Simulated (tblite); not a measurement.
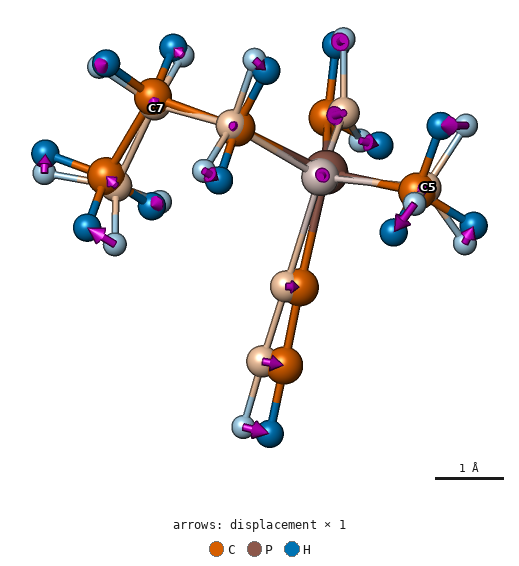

This is a relaxation of C7H13P. The starting structure is drawn faded, the final one solid; purple arrows show the displacements, at their true length. The two geometries are superimposed by the best rigid fit.

Style: ball-and-stick. Shown at a tilt.

Level of theory: tblite, GFN2-xTB geometry optimisation, gas phase. 

What did the optimiser do to the structure, and how much energy did it gain?

Over 90 geometry steps the energy falls by 1.113 eV. The largest move after the best rigid fit is that of an H atom, 0.72 Å. Largest moves by element: H 0.72 Å, C 0.54 Å, P 0.27 Å. Some distances before and after: C–P 1.616 → 1.700 Å, C–P 1.819 → 1.884 Å, C–P 1.782 → 1.837 Å, C–H 1.132 → 1.095 Å. Bond angles that change, for instance: C–P–C 105.7° → 131.4°, C–P–C 113.0° → 99.3°, C–P–C 107.8° → 97.2°. Groups turn about C–P by about 25°, C–C by about 25°.

Cost: the GFN2-xTB geometry optimisation behind this (21 atoms in its input) took 1.2 s of wall time on one thread of Arm Neoverse N1, with a peak memory of 0.18 GiB. The host was shared with other jobs.
